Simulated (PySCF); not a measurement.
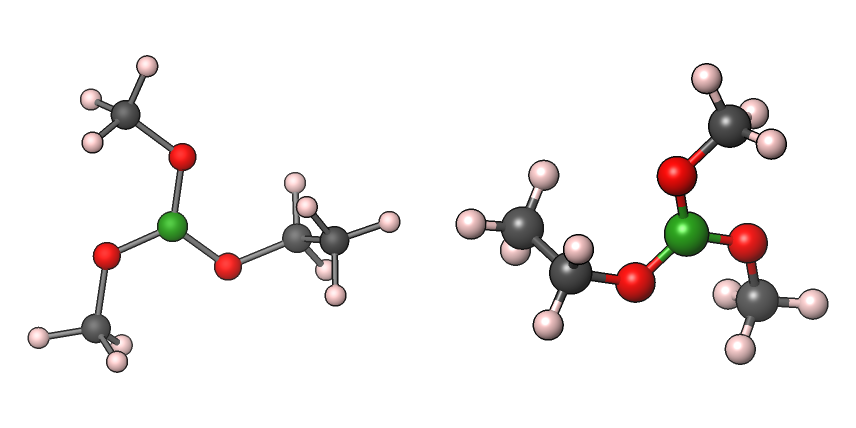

The same structure drawn twice, from different directions. Colours: carbon dark grey, oxygen red, boron green, hydrogen pink.

Computed geometry: PBE0-D3(BJ)/def2-SVP optimisation. No frequency run is at hand to confirm it as a minimum.

Which formula does it have?

Answer. C₄H₁₁BO₃, 19 atoms: 4 carbon, 11 hydrogen, 1 boron and 3 oxygen.

Describe its rings.

Answer. It has no ring.

The parts below concern this one geometry. Atoms keep their numbers from picture to picture.

**Symmetry**

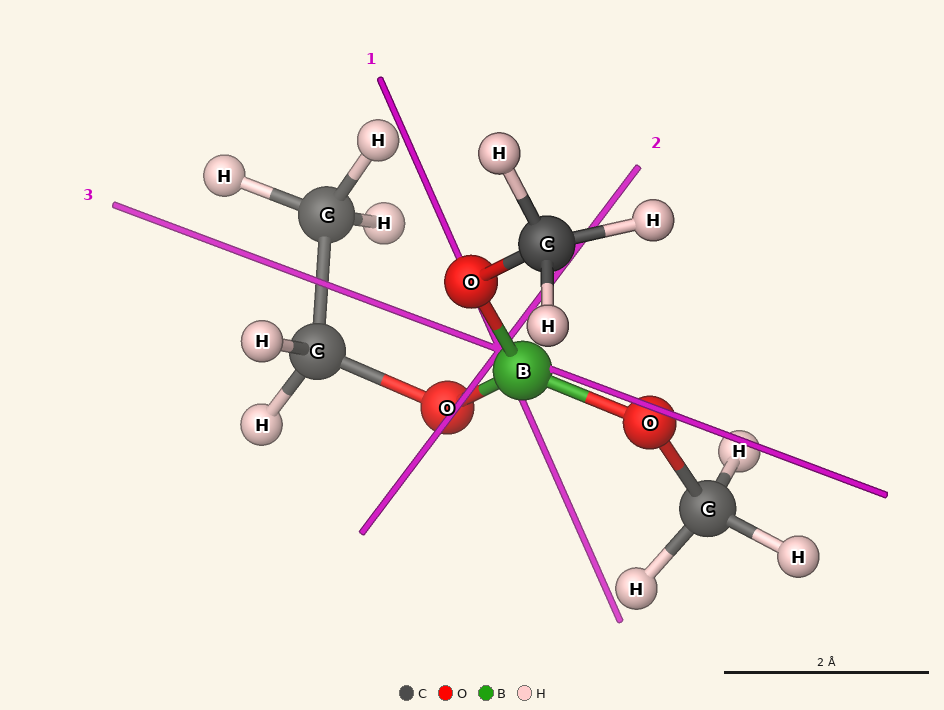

The three principal axes of inertia are drawn and numbered. Depth is shown by fading: the farther an atom, the more it takes the colour of the background. No frequency run is at hand to confirm it as a minimum. Masses are those of the most abundant isotopes; constants are for the rigid equilibrium geometry.

Which line is the a axis (least moment of inertia), which b and which c?

Answer. a is line 3, b is line 1, c is line 2; the moments are 211, 322, 485 u Å².

What kind of rotor is it, and what are its rotational constants in cm⁻¹?

Answer. An asymmetric top (C1): A = 0.0800, B = 0.0523, C = 0.0347 cm⁻¹. Ray's parameter κ is −0.22, nearer the prolate limit.

**Polarisability**

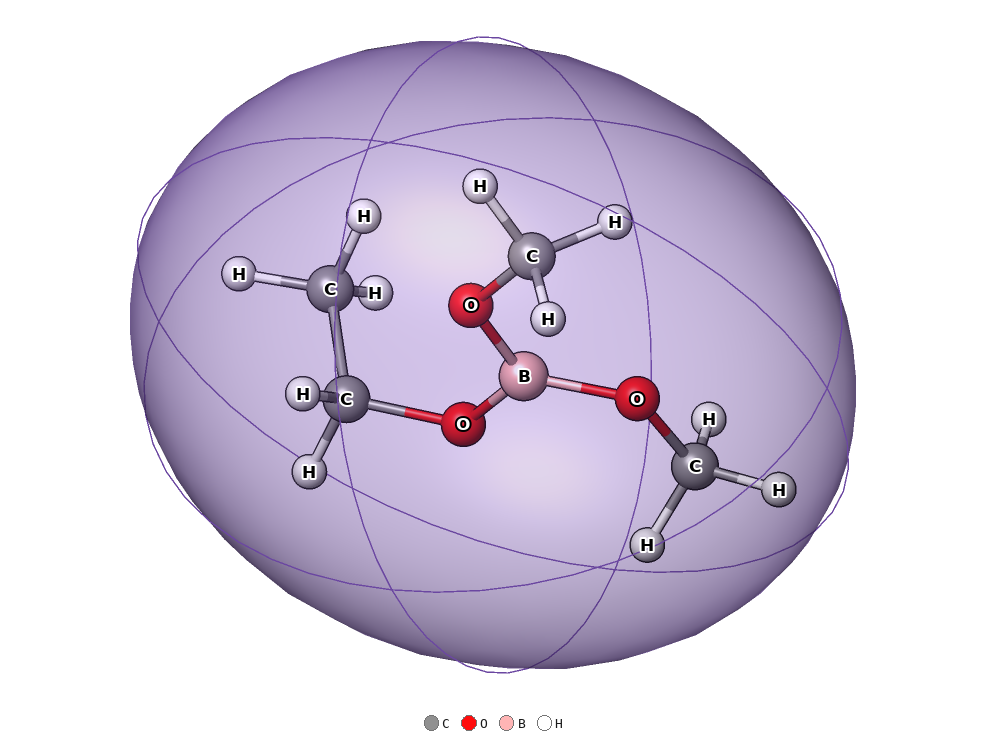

The ellipsoid shows the static dipole polarisability: its half-axes are proportional to the principal values. No frequency run is at hand to confirm it as a minimum. Level of theory: B3LYP/def2-SVPD (PySCF 2.14.0).

Give the principal values, the mean and the anisotropy.

Answer. Principal values 64.9, 80.1, 84.4 bohr³; mean 76.5 bohr³ (11.33 Å³); anisotropy 17.7 bohr³, so the longest axis is 1.30 times the shortest.

**Charges**

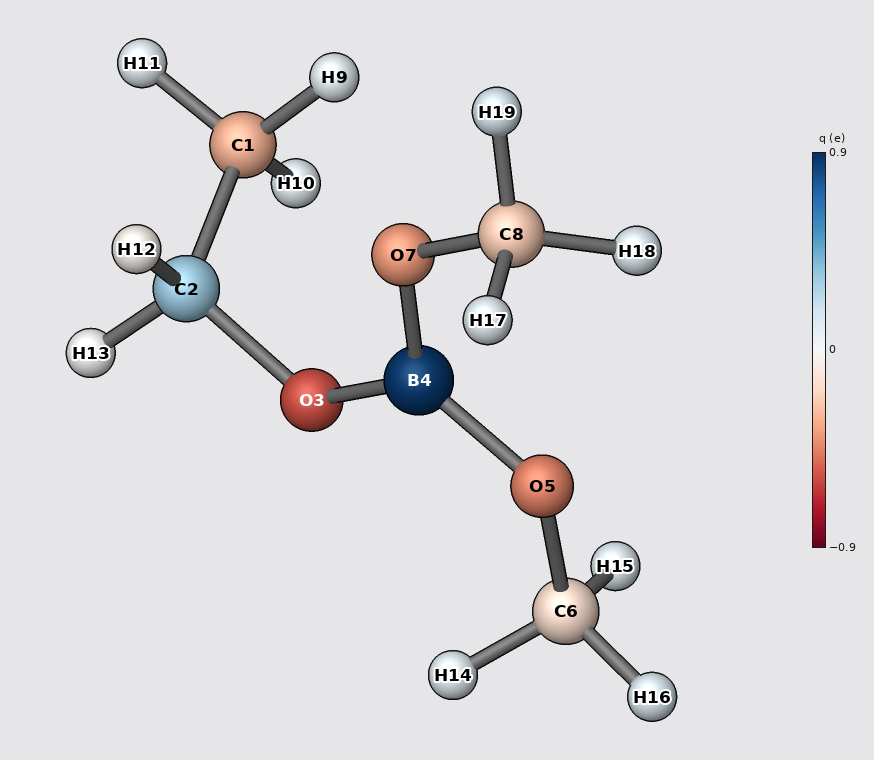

Atoms are coloured by their ESP-fitted charges. No frequency run is at hand to confirm it as a minimum. Level of theory: PBE0/pcSseg-1 in benzene (IEF-PCM) (PySCF 2.14.0).

Which atom carries the highest charge (most positive or least negative)?

Answer. B4 (0.87 e).

And the lowest?

Answer. O3 (−0.57 e).

Give the ESP-fitted charges atom by atom.

```json
{"atom": "C1", "value (e)": "−0.30"}
{"atom": "C2", "value (e)": "0.33"}
{"atom": "O3", "value (e)": "−0.57"}
{"atom": "B4", "value (e)": "0.87"}
{"atom": "O5", "value (e)": "−0.44"}
{"atom": "C6", "value (e)": "−0.15"}
{"atom": "O7", "value (e)": "−0.38"}
{"atom": "C8", "value (e)": "−0.22"}
{"atom": "H9", "value (e)": "0.07"}
{"atom": "H10", "value (e)": "0.09"}
{"atom": "H11", "value (e)": "0.08"}
{"atom": "H12", "value (e)": "−0.04"}
{"atom": "H13", "value (e)": "0.02"}
{"atom": "H14", "value (e)": "0.09"}
{"atom": "H15", "value (e)": "0.10"}
{"atom": "H16", "value (e)": "0.12"}
{"atom": "H17", "value (e)": "0.10"}
{"atom": "H18", "value (e)": "0.10"}
{"atom": "H19", "value (e)": "0.14"}
```

**NMR shielding**

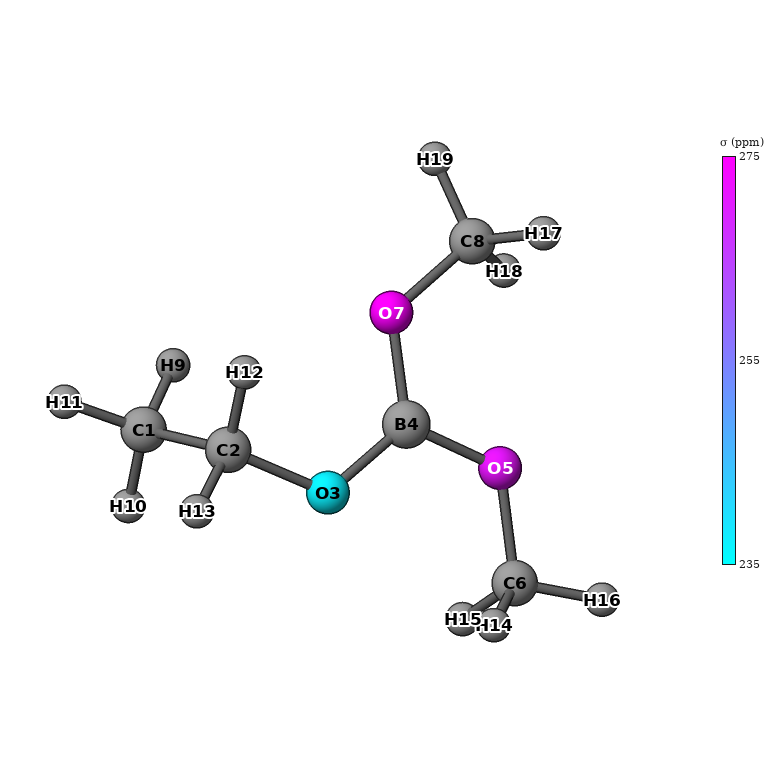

Atoms are coloured by their isotropic NMR shieldings (O only, the others grey). No frequency run is at hand to confirm it as a minimum. Method: GIAO PBE0/pcSseg-1 NMR shielding, non-relativistic, IEF-PCM benzene (PySCF 2.14.0).

Give the isotropic NMR shieldings of the O atoms atom by atom.

```tsv
atom	σ (ppm)
O3	237.3
O5	271.3
O7	274.5
```

**Quadrupole coupling**

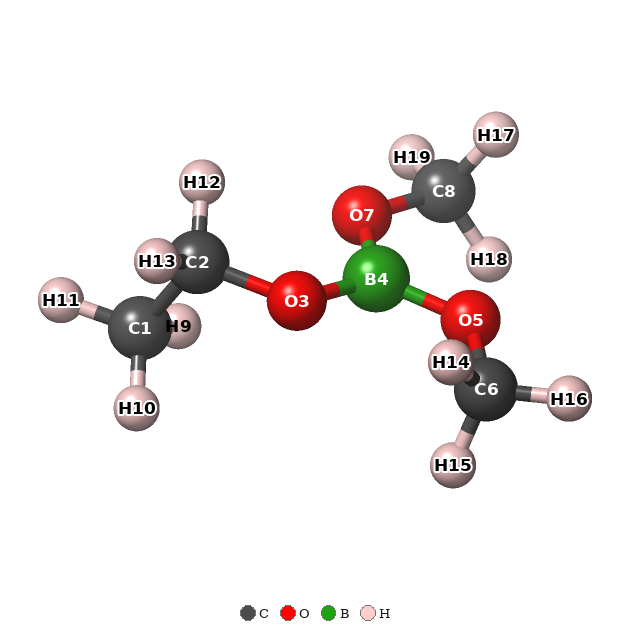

No frequency run is at hand to confirm it as a minimum. Electric field gradients from the ground-state density, PBE0/pcSseg-1 in benzene (IEF-PCM) (PySCF 2.14.0), non-relativistic apart from any core potentials.

Give the largest field-gradient component, the quadrupole coupling constant and the asymmetry for 17O at O3 (Q = −25.6 mb), 11B at B4 (Q = 40.59 mb), 17O at O5 (Q = −25.6 mb), 17O at O7 (Q = −25.6 mb).

| atom | V_zz (a.u.) | e²qQ/h (MHz) | η |
| --- | --- | --- | --- |
| O3 | 1.590 | −9.56 | 0.19 |
| B4 | 0.261 | 2.48 | 0.01 |
| O5 | 1.645 | −9.90 | 0.20 |
| O7 | 1.648 | −9.91 | 0.22 |

Wall times with 19 atoms in the input: PBE0/pcSseg-1 NMR shielding, 84 s; TDDFT B3LYP/def2-SVPD, 2.4 min; PBE0-D3(BJ)/def2-SVP geometry optimisation, 2.7 min. They ran on one thread (processor not recorded). This isn't a like-for-like benchmark.
